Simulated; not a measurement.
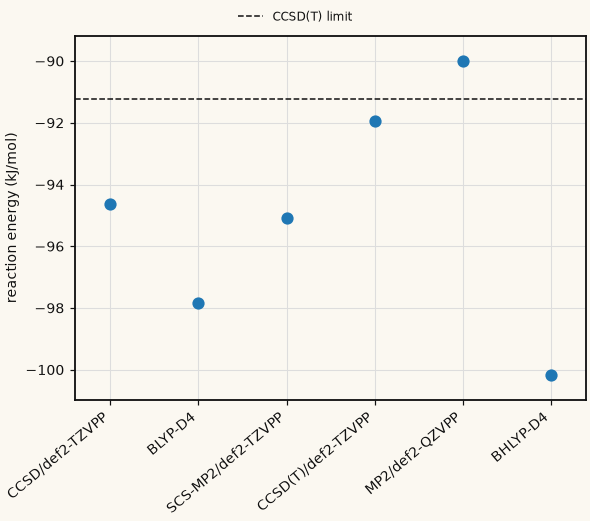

Electronic reaction energy of CH₈BNSi (BN[SiH2]C) + HF (F) → CH₅FSi (C[SiH2]F) + BNH₄ (BN) (SMILES in brackets) at several levels (functionals in def2-TZVPP unless a basis is named), isolated molecules at PBE0-D4 triple-zeta geometries, minima by their frequencies, no zero-point or thermal terms. The line is frozen-core CCSD(T) at the basis limit (MP2 extrapolated from triple and quadruple zeta, plus CCSD(T) less MP2 in a smaller set). The distance of CCSD/def2-TZVPP, SCS-MP2/def2-TZVPP, CCSD(T)/def2-TZVPP and MP2/def2-QZVPP to the limit includes basis error.

**What do zero-point energy and temperature add?**

Zero-point change 6.7 kJ/mol; at 298.15 K and 1 bar the CCSD(T) limit plus thermal terms gives an enthalpy of reaction of −87.5 and a free energy of −89.9 kJ/mol (harmonic PBE0-D4 modes, ideal gas).

**Give the values.**

| level | kJ/mol | less CCSD(T) limit |
| --- | --- | --- |
| CCSD/def2-TZVPP | −94.6 | −3.4 |
| BLYP-D4 | −97.8 | −6.6 |
| SCS-MP2/def2-TZVPP | −95.1 | −3.9 |
| CCSD(T)/def2-TZVPP | −91.9 | −0.7 |
| MP2/def2-QZVPP | −90.0 | 1.2 |
| BHLYP-D4 | −100.2 | −8.9 |
| CCSD(T) limit | −91.2 | 0.0 |

Caveats: one conformer of each flexible molecule.
